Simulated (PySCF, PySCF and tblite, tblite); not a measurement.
# C3H7F3O3Si2: conformers and averaged spectra, part 3 of 4

PySCF and tblite. Atoms count from 0.

### 6 Shieldings, conformer 3: B3LYP/6-31G*

Job settings and geometry (Å):

```
{"job": {"xc": "B3LYP", "basis": "6-31G*", "kind": "nmr", "pop": false}, "charge": 0, "multiplicity": 1}
C      2.895676     0.655688    -0.716203
O      2.270822    -0.290877     0.155767
C      0.978073    -0.489634    -0.003301
O      0.312982     0.067926    -0.856940
Si     0.101437    -1.705768     1.198706
O     -1.407542    -1.509669     0.626811
Si    -2.179895    -0.486603    -0.381126
C     -1.882480     1.326526     0.272053
F     -0.939840     1.400413     1.242030
F     -1.515916     2.214141    -0.667203
F     -3.000777     1.844173     0.831582
H      2.315751     1.579679    -0.740091
H      2.956014     0.248286    -1.726794
H      3.889835     0.830882    -0.314364
H      0.183409    -1.236317     2.571896
H      0.482398    -3.084849     0.925475
H     -3.566955    -0.764364    -0.011033
H     -1.901753    -0.593315    -1.797402
```

Output:

```text
coarse grid: 17368 points
cycle   1  E = -1222.4792259162  dE =  1.780e+00  |g| = 1.431e+00  |ddm| = 4.152e+00
cycle   2  E = -1221.5627487772  dE =  9.165e-01  |g| = 2.628e+00  |ddm| = 2.753e+00
cycle   3  E = -1222.8168403491  dE = -1.254e+00  |g| = 3.999e-01  |ddm| = 2.038e+00
cycle   4  E = -1222.8434211595  dE = -2.658e-02  |g| = 1.639e-01  |ddm| = 3.961e-01
cycle   5  E = -1222.8481056434  dE = -4.684e-03  |g| = 4.147e-02  |ddm| = 1.264e-01
cycle   6  E = -1222.8484184383  dE = -3.128e-04  |g| = 1.217e-02  |ddm| = 3.904e-02
cycle   7  E = -1222.8484444792  dE = -2.604e-05  |g| = 2.447e-03  |ddm| = 9.418e-03
cycle   8  E = -1222.8484457247  dE = -1.246e-06  |g| = 7.030e-04  |ddm| = 2.526e-03
final grid: 163520 points
cycle   9  E = -1222.7709106761  dE = -2.066e-05  |g| = 7.164e-03  |ddm| = 1.929e-02
cycle  10  E = -1222.7709020485  dE =  8.628e-06  |g| = 1.018e-02  |ddm| = 1.094e-02
cycle  11  E = -1222.7709203376  dE = -1.829e-05  |g| = 8.678e-04  |ddm| = 6.189e-03
cycle  12  E = -1222.7709204878  dE = -1.502e-07  |g| = 2.397e-04  |ddm| = 7.867e-04
cycle  13  E = -1222.7709204947  dE = -6.934e-09  |g| = 1.493e-04  |ddm| = 2.594e-04
cycle  14  E = -1222.7709204989  dE = -4.219e-09  |g| = 3.427e-05  |ddm| = 1.242e-04
cycle  15  E = -1222.7709204991  dE = -2.242e-10  |g| = 1.054e-05  |ddm| = 3.209e-05
converged SCF energy = -1222.7709204991

GIAO shielding tensors (ppm)
atom      isotropic    diamagn.    paramagn.     s11        s22        s33       span
  0 C      141.351     245.826    -104.475    112.034    129.627    182.392     70.358
  1 O      140.153     397.210    -257.057    -49.443    205.872    264.029    313.472
  2 C       14.312     257.249    -242.937    -71.952     24.406     90.482    162.434
  3 O     -105.039     402.326    -507.366   -420.353   -194.728    299.962    720.315
  4 Si     440.104     884.245    -444.141    384.456    428.205    507.650    123.194
  5 O      310.731     393.387     -82.656    269.557    324.657    337.980     68.423
  6 Si     426.532     880.958    -454.426    393.812    426.571    459.214     65.402
  7 C       61.640     244.600    -182.960     58.916     60.810     65.193      6.277
  8 F      273.102     480.131    -207.030    179.938    287.357    352.010    172.072
  9 F      268.182     476.478    -208.296    180.958    275.670    347.918    166.960
 10 F      262.727     469.894    -207.167    166.955    269.872    351.353    184.398
 11 H       27.963      30.669      -2.706     23.849     27.677     32.362      8.513
 12 H       28.629      29.463      -0.833     25.068     26.536     34.284      9.216
 13 H       28.809      29.062      -0.253     25.379     27.600     33.450      8.071
 14 H       27.304      31.372      -4.068     24.113     25.407     32.393      8.280
 15 H       27.400      30.212      -2.812     23.410     25.598     33.192      9.782
 16 H       27.373      28.167      -0.794     23.723     25.832     32.564      8.841
 17 H       26.770      31.055      -4.285     23.849     25.030     31.429      7.580
```

Wall time 26 s (1 thread of Arm Neoverse V2, shared host); peak memory 0.85 GiB.

In short: HOMO -7.65 eV, LUMO -0.75 eV; dipole 3.79 D.

### 7 Shieldings, conformer 4: B3LYP/6-31G*

Job settings and geometry (Å):

```
{"job": {"xc": "B3LYP", "basis": "6-31G*", "kind": "nmr", "pop": false}, "charge": 0, "multiplicity": 1}
C      2.452200     1.065294     0.687431
O      1.467255     0.293349     0.005079
C      1.788153    -0.272550    -1.172167
O      2.872732    -0.160418    -1.684686
Si     0.278277    -1.244825    -1.863598
O     -0.879074    -1.004634    -0.737113
Si    -1.177846    -0.277623     0.671657
C     -3.034188    -0.768470     0.974056
F     -3.235080    -2.098829     1.046999
F     -3.500995    -0.264558     2.138349
F     -3.872836    -0.317272     0.020700
H      2.022101     2.040836     0.908509
H      3.334153     1.169469     0.051885
H      2.715409     0.554566     1.613550
H      0.561816    -2.673018    -1.894976
H     -0.193216    -0.644977    -3.104217
H     -1.175008     1.172446     0.556884
H     -0.432612    -0.872475     1.770002
```

Output:

```text
coarse grid: 17368 points
cycle   1  E = -1222.4701591191  dE =  1.743e+00  |g| = 1.448e+00  |ddm| = 4.149e+00
cycle   2  E = -1221.5363455737  dE =  9.338e-01  |g| = 2.653e+00  |ddm| = 2.783e+00
cycle   3  E = -1222.8108933469  dE = -1.275e+00  |g| = 4.348e-01  |ddm| = 2.072e+00
cycle   4  E = -1222.8440695816  dE = -3.318e-02  |g| = 1.518e-01  |ddm| = 4.184e-01
cycle   5  E = -1222.8480999372  dE = -4.030e-03  |g| = 3.893e-02  |ddm| = 1.210e-01
cycle   6  E = -1222.8483819686  dE = -2.820e-04  |g| = 1.160e-02  |ddm| = 3.683e-02
cycle   7  E = -1222.8484049350  dE = -2.297e-05  |g| = 2.859e-03  |ddm| = 9.059e-03
cycle   8  E = -1222.8484066122  dE = -1.677e-06  |g| = 6.982e-04  |ddm| = 2.621e-03
final grid: 163520 points
cycle   9  E = -1222.7721003157  dE = -1.961e-05  |g| = 7.533e-03  |ddm| = 1.815e-02
cycle  10  E = -1222.7720890466  dE =  1.127e-05  |g| = 1.108e-02  |ddm| = 1.170e-02
cycle  11  E = -1222.7721106643  dE = -2.162e-05  |g| = 1.519e-03  |ddm| = 7.114e-03
cycle  12  E = -1222.7721110765  dE = -4.122e-07  |g| = 4.262e-04  |ddm| = 1.243e-03
cycle  13  E = -1222.7721111098  dE = -3.339e-08  |g| = 1.224e-04  |ddm| = 4.116e-04
cycle  14  E = -1222.7721111128  dE = -2.991e-09  |g| = 3.521e-05  |ddm| = 1.165e-04
cycle  15  E = -1222.7721111131  dE = -2.374e-10  |g| = 1.023e-05  |ddm| = 3.148e-05
converged SCF energy = -1222.7721111131

GIAO shielding tensors (ppm)
atom      isotropic    diamagn.    paramagn.     s11        s22        s33       span
  0 C      147.767     244.478     -96.711    109.258    146.203    187.840     78.582
  1 O      144.255     399.747    -255.491    -51.155    224.814    259.107    310.262
  2 C       24.060     252.370    -228.310    -71.970     54.263     89.888    161.858
  3 O     -108.521     397.000    -505.521   -451.272   -214.339    340.048    791.320
  4 Si     440.370     883.064    -442.694    385.968    431.576    503.566    117.597
  5 O      321.027     395.991     -74.964    288.840    309.752    364.488     75.647
  6 Si     434.773     883.088    -448.315    402.043    434.535    467.741     65.698
  7 C       62.519     255.489    -192.970     59.400     63.265     64.891      5.491
  8 F      268.824     472.562    -203.738    176.522    273.452    356.498    179.976
  9 F      277.835     472.569    -194.734    178.040    295.095    360.370    182.329
 10 F      268.798     473.387    -204.589    176.607    273.080    356.707    180.101
 11 H       29.182      30.156      -0.974     24.649     28.142     34.754     10.105
 12 H       26.845      29.257      -2.412     22.701     26.772     31.062      8.361
 13 H       29.235      29.609      -0.374     24.682     27.814     35.208     10.526
 14 H       27.279      29.725      -2.446     23.318     25.878     32.640      9.321
 15 H       27.277      30.146      -2.869     23.315     25.882     32.635      9.320
 16 H       27.451      33.365      -5.914     23.593     27.184     31.575      7.981
 17 H       27.430      32.804      -5.374     23.552     27.123     31.614      8.063
```

Run time: 25 s. Hardware: 1 thread of Arm Neoverse V2, shared host; peak memory 0.88 GiB.

Key values: HOMO -7.56 eV, LUMO -0.79 eV; dipole 2.86 D.

### 8 The ensemble: properties at B3LYP/6-31G*

Job settings and geometry (Å):

```
{"job": {"study": "conf", "smiles": "COC(=O)[SiH2]O[SiH2]C(F)(F)F", "search": {"seed": 9249, "n_embed": 200, "ff_keep": 26, "window": 3.0, "nmax": 10, "temps": [180, 230, 298.15, 330, 400], "t_ref": 298.15, "order": 0.001}, "level": {"nmr": {"xc": "B3LYP", "basis": "6-31G*"}}, "kind": "conf"}, "charge": 0, "multiplicity": 1}
C      1.654097     1.576206    -0.808900
O      1.028132     0.370996    -0.375343
C      1.673254    -0.402936     0.507783
O      2.768284    -0.147405     0.943128
Si     0.599760    -1.932288     0.958350
O     -0.750382    -1.792055     0.038933
Si    -1.671564    -0.824233    -0.859426
C     -1.974743     0.798224     0.187109
F     -3.274120     0.971783     0.509666
F     -1.304116     0.810079     1.357738
F     -1.610972     1.929259    -0.454926
H      0.888083     2.348037    -0.843722
H      2.077936     1.420570    -1.802178
H      2.446798     1.846659    -0.109036
H      0.201228    -1.890321     2.357671
H      1.228211    -3.168335     0.507109
H     -2.956356    -1.501651    -0.944349
H     -1.032290    -0.406270    -2.095638
```

Output:

```text
conformer  sym    E(xTB)   E(DFT)   G(298.15 K)  weight  dipole/D
    1     Cs      0.000    2.233    3.036   0.0054    6.702
    2     C1      1.694    0.000    0.000   0.9135    2.014
    3     C1      0.986    1.463    2.422   0.0153    3.785
    4     C1      2.622    1.957    1.559   0.0657    2.861

mean shielding (ppm) by class
class atoms           180 K      230 K   298.15 K      330 K      400 K
  0 C  0            146.615    146.608    146.578    146.555    146.489
  1 O  1            138.189    138.314    138.565    138.695    138.975
  2 C  2             23.744     23.698     23.578     23.504     23.315
  3 O  3           -110.375   -110.306   -110.147   -110.056   -109.839
  4 Si 4            440.083    440.089    440.102    440.109    440.124
  5 O  5            312.438    312.602     312.93      313.1    313.468
  6 Si 6            421.953    422.243    422.854    423.186     423.93
  7 C  7             61.724     61.739     61.766      61.78     61.808
  8 F  8,9,10       268.355    268.428    268.583    268.667    268.855
  9 H  11,12,13      28.469     28.468     28.466     28.465     28.463
 10 H  14,15           27.3       27.3       27.3     27.299     27.299
 11 H  16,17         27.231     27.234     27.241     27.244     27.251
```

The search (ETKDG and KDG, MMFF94s, GFN2-xTB) embedded 200 structures, kept 9 distinct ones after the force field and 4 after xTB; 4 were carried on (window 3.0 kcal/mol at the search's own energies). Energies: B3LYP/6-31G* with D3(BJ).

Conformer by conformer (298 K):

```tsv
no.	group	mirror pair	ΔE xTB	ΔE DFT	ΔG	weight (%)	μ (D)	C0–O1–C2–Si4 (°)	O1–C2–Si4–O5 (°)	C2–Si4–O5–Si6 (°)	Si4–O5–Si6–C7 (°)	A, B, C (GHz)
1	Cs	no	0.00	2.23	3.04	0.5	6.70	-180	179	0	-180	2.01, 0.37, 0.33
2	C1	yes	1.69	0.00	0.00	91.3	2.01	178	2	-17	-49	1.17, 0.65, 0.51
3	C1	yes	0.99	1.46	2.42	1.5	3.79	-178	177	-12	-55	1.17, 0.65, 0.51
4	C1	no	2.62	1.96	1.56	6.6	2.86	-180	1	0	180	1.69, 0.39, 0.34
```

Energies in kcal/mol. ΔG holds xTB vibrations and rotation, symmetry numbers and mirror pairs.

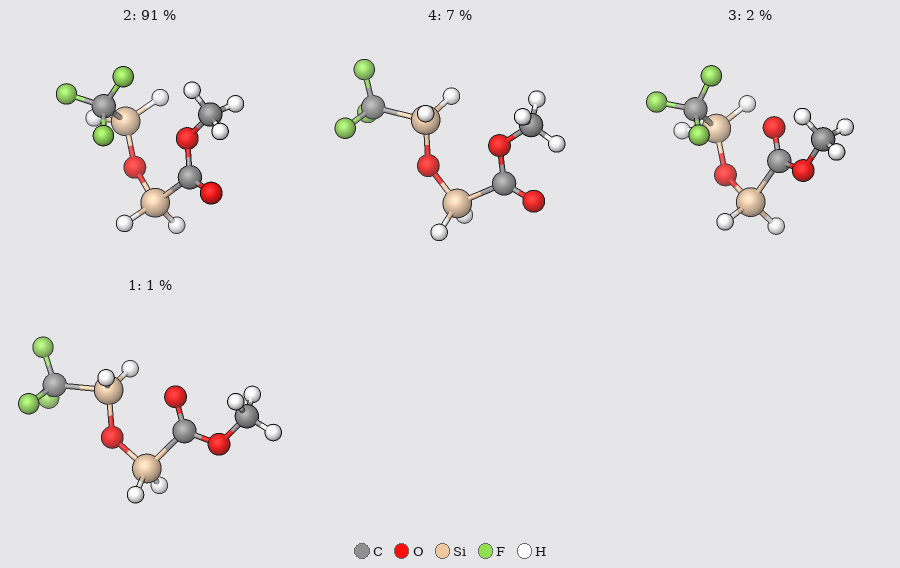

Conformers, most populated first.

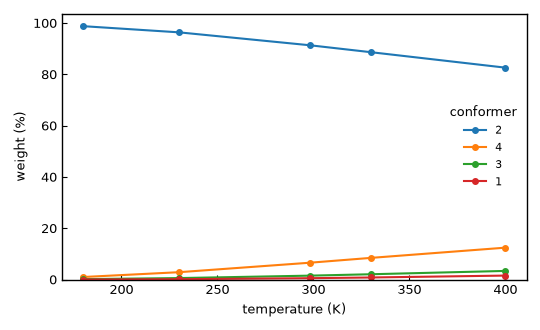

Weights against temperature.

How the weights hang on the way they are made:

```tsv
scheme	2	4	3	1	mean μ (D)
DFT free energy	91	7	2	1	2.12
DFT energy, symmetry counted	90	2	8	1	2.21
DFT energy alone	87	3	7	2	2.27
xTB energy, symmetry counted	8	1	25	66	5.58
xTB free energy	15	6	10	69	5.46
lowest conformer only	100	0	0	0	2.01
equal weights	25	25	25	25	3.84
conformers found from three starts alone	0	76	18	6	3.27
```

Shifts against references run at the same level (²⁹Si TMS 412.6, ¹H TMS 32.51, ¹⁷O H2O 323.1, ¹⁹F CFCl3 187.9, ¹³C TMS 191.9 ppm of shielding), by class of atoms, at 298 K:

```tsv
atoms	environment	no. 2	no. 4	no. 3	average
C2	carbonyl carbon	168.1	167.8	177.6	168.3
C7	CF3 carbon	130.2	129.4	130.3	130.1
C0	methyl carbon bonded to O	45.3	44.1	50.6	45.3
H16, H17	hydrogen on a silicon bonded to C, O	5.28	5.07	5.43	5.27
H14, H15	hydrogen on a silicon bonded to C, O	5.21	5.23	5.15	5.21
H11, H12, H13	hydrogen on a methyl carbon bonded to O	4.04	4.09	4.04	4.04
O3	ester carbonyl oxygen	433.6	431.7	428.2	433.3
O1	ester alkoxy oxygen	185.0	178.9	183.0	184.6
O5	oxygen bonded to 2 Si	10.8	2.1	12.4	10.2
Si6	silicon bonded to C, O, 2 H	-9.2	-22.1	-13.9	-10.2
Si4	silicon bonded to C, O, 2 H	-27.4	-27.7	-27.5	-27.5
F8, F9, F10	fluorine of a CF3 group	-80.4	-83.9	-80.1	-80.7
```

Effective distances for nuclear Overhauser effects, ⟨r⁻⁶⟩^(−1/6) over all pairs of two classes (Å): H11···H16 4.17.

### 9 Shieldings, conformer 1: BLYP/def2-SVP

Job settings and geometry (Å):

```
{"job": {"xc": "BLYP", "basis": "def2-SVP", "kind": "nmr", "pop": false}, "charge": 0, "multiplicity": 1}
C      3.592191    -0.084991     0.189232
O      2.588825    -0.452211    -0.763719
C      1.332501    -0.240827    -0.434119
O      0.996911     0.247972     0.631898
Si    -0.027555    -0.732831    -1.703530
O     -1.285927    -0.281809    -0.793558
Si    -1.430509     0.381074     0.695527
C     -3.380440     0.476097     0.742531
F     -3.918636     1.208749    -0.254812
F     -3.985931    -0.728828     0.680767
F     -3.828152     1.044060     1.886780
H      4.547657    -0.314294    -0.274105
H      3.460420    -0.656626     1.109030
H      3.517437     0.978637     0.419730
H     -0.052631    -2.175482    -1.889795
H      0.050766     0.113838    -2.884195
H     -1.045569     1.781339     0.729657
H     -1.140116    -0.557548     1.765583
```

Output:

```text
coarse grid: 17368 points
cycle   1  E = -1221.3393247481  dE =  1.667e+00  |g| = 1.527e+00  |ddm| = 4.532e+00
cycle   2  E = -1219.1788923564  dE =  2.160e+00  |g| = 3.610e+00  |ddm| = 4.462e+00
cycle   3  E = -1221.6431630948  dE = -2.464e+00  |g| = 7.374e-01  |ddm| = 3.805e+00
cycle   4  E = -1221.7358646094  dE = -9.270e-02  |g| = 3.303e-01  |ddm| = 7.937e-01
cycle   5  E = -1221.7540570035  dE = -1.819e-02  |g| = 1.200e-01  |ddm| = 2.981e-01
cycle   6  E = -1221.7565862959  dE = -2.529e-03  |g| = 3.748e-02  |ddm| = 1.226e-01
cycle   7  E = -1221.7568402798  dE = -2.540e-04  |g| = 1.072e-02  |ddm| = 3.623e-02
cycle   8  E = -1221.7568615140  dE = -2.123e-05  |g| = 3.727e-03  |ddm| = 1.114e-02
cycle   9  E = -1221.7568637619  dE = -2.248e-06  |g| = 1.262e-03  |ddm| = 3.349e-03
final grid: 163520 points
cycle  10  E = -1221.9908381975  dE = -4.070e-05  |g| = 1.258e-02  |ddm| = 3.072e-02
cycle  11  E = -1221.9907660814  dE =  7.212e-05  |g| = 2.355e-02  |ddm| = 2.456e-02
cycle  12  E = -1221.9908653373  dE = -9.926e-05  |g| = 3.419e-03  |ddm| = 1.710e-02
cycle  13  E = -1221.9908675417  dE = -2.204e-06  |g| = 9.215e-04  |ddm| = 2.987e-03
cycle  14  E = -1221.9908676904  dE = -1.487e-07  |g| = 3.306e-04  |ddm| = 9.576e-04
cycle  15  E = -1221.9908677125  dE = -2.212e-08  |g| = 8.472e-05  |ddm| = 3.132e-04
cycle  16  E = -1221.9908677139  dE = -1.366e-09  |g| = 2.378e-05  |ddm| = 8.834e-05
cycle  17  E = -1221.9908677140  dE = -1.164e-10  |g| = 6.226e-06  |ddm| = 2.827e-05
converged SCF energy = -1221.9908677140

GIAO shielding tensors (ppm)
atom      isotropic    diamagn.    paramagn.     s11        s22        s33       span
  0 C      137.665     241.892    -104.227    108.534    124.784    179.676     71.142
  1 O      126.247     398.960    -272.713    -56.559    171.005    264.294    320.853
  2 C        8.661     266.050    -257.389    -71.703     14.062     83.625    155.328
  3 O     -110.856     400.307    -511.164   -413.150   -199.474    280.054    693.204
  4 Si     449.671     884.636    -434.965    399.239    435.099    514.675    115.436
  5 O      312.775     395.385     -82.609    265.228    314.872    358.226     92.998
  6 Si     450.368     882.356    -431.988    404.144    452.262    494.698     90.553
  7 C       51.900     259.895    -207.996     48.735     52.035     54.930      6.195
  8 F      264.139     471.470    -207.330    171.410    284.490    336.519    165.109
  9 F      264.082     471.512    -207.431    171.144    283.952    337.149    166.004
 10 F      268.683     470.127    -201.445    170.977    297.376    337.695    166.718
 11 H       28.072      26.394       1.679     24.800     26.832     32.585      7.785
 12 H       27.806      29.931      -2.125     24.279     26.013     33.126      8.847
 13 H       27.730      29.969      -2.239     24.208     25.999     32.984      8.776
 14 H       26.733      31.438      -4.706     22.879     25.161     32.158      9.279
 15 H       26.733      31.418      -4.685     22.880     25.160     32.158      9.278
 16 H       26.806      33.320      -6.514     22.819     26.723     30.876      8.057
 17 H       26.805      33.380      -6.574     22.800     26.776     30.840      8.040
```

It took 38 s on 1 thread of Arm Neoverse V2, shared host; peak memory 0.76 GiB.

In short: HOMO -6.25 eV, LUMO -1.94 eV; dipole 6.68 D.

### 10 Single-point energy, conformer 1: BLYP/def2-SVP

The job, as its differences from that of step 9:

```diff
@@ -1,2 +1,2 @@
-{"job": {"xc": "BLYP", "basis": "def2-SVP", "kind": "nmr", "pop": false}, "charge": 0, "multiplicity": 1}
+{"job": {"xc": "BLYP", "basis": "def2-SVP", "kind": "sp"}, "charge": 0, "multiplicity": 1}
 C      3.592191    -0.084991     0.189232
```

Output:

```text
coarse grid: 17368 points
cycle   1  E = -1221.3393247481  dE =  1.667e+00  |g| = 1.527e+00  |ddm| = 4.532e+00
cycle   2  E = -1219.1788923564  dE =  2.160e+00  |g| = 3.610e+00  |ddm| = 4.462e+00
cycle   3  E = -1221.6431630948  dE = -2.464e+00  |g| = 7.374e-01  |ddm| = 3.805e+00
cycle   4  E = -1221.7358646094  dE = -9.270e-02  |g| = 3.303e-01  |ddm| = 7.937e-01
cycle   5  E = -1221.7540570035  dE = -1.819e-02  |g| = 1.200e-01  |ddm| = 2.981e-01
cycle   6  E = -1221.7565862959  dE = -2.529e-03  |g| = 3.748e-02  |ddm| = 1.226e-01
cycle   7  E = -1221.7568402798  dE = -2.540e-04  |g| = 1.072e-02  |ddm| = 3.623e-02
cycle   8  E = -1221.7568615140  dE = -2.123e-05  |g| = 3.727e-03  |ddm| = 1.114e-02
cycle   9  E = -1221.7568637619  dE = -2.248e-06  |g| = 1.262e-03  |ddm| = 3.349e-03
final grid: 163520 points
cycle  10  E = -1221.9908381975  dE = -4.070e-05  |g| = 1.258e-02  |ddm| = 3.072e-02
cycle  11  E = -1221.9907660814  dE =  7.212e-05  |g| = 2.355e-02  |ddm| = 2.456e-02
cycle  12  E = -1221.9908653373  dE = -9.926e-05  |g| = 3.419e-03  |ddm| = 1.710e-02
cycle  13  E = -1221.9908675417  dE = -2.204e-06  |g| = 9.215e-04  |ddm| = 2.987e-03
cycle  14  E = -1221.9908676904  dE = -1.487e-07  |g| = 3.306e-04  |ddm| = 9.576e-04
cycle  15  E = -1221.9908677125  dE = -2.212e-08  |g| = 8.472e-05  |ddm| = 3.132e-04
cycle  16  E = -1221.9908677139  dE = -1.366e-09  |g| = 2.378e-05  |ddm| = 8.834e-05
cycle  17  E = -1221.9908677140  dE = -1.164e-10  |g| = 6.226e-06  |ddm| = 2.827e-05
converged SCF energy = -1221.9908677140
```

Wall time 27 s (1 thread of Arm Neoverse V2, shared host); peak memory 0.48 GiB.

Key values: HOMO -6.25 eV, LUMO -1.94 eV; dipole 6.68 D.

(Part 3 of 4 ends here.)
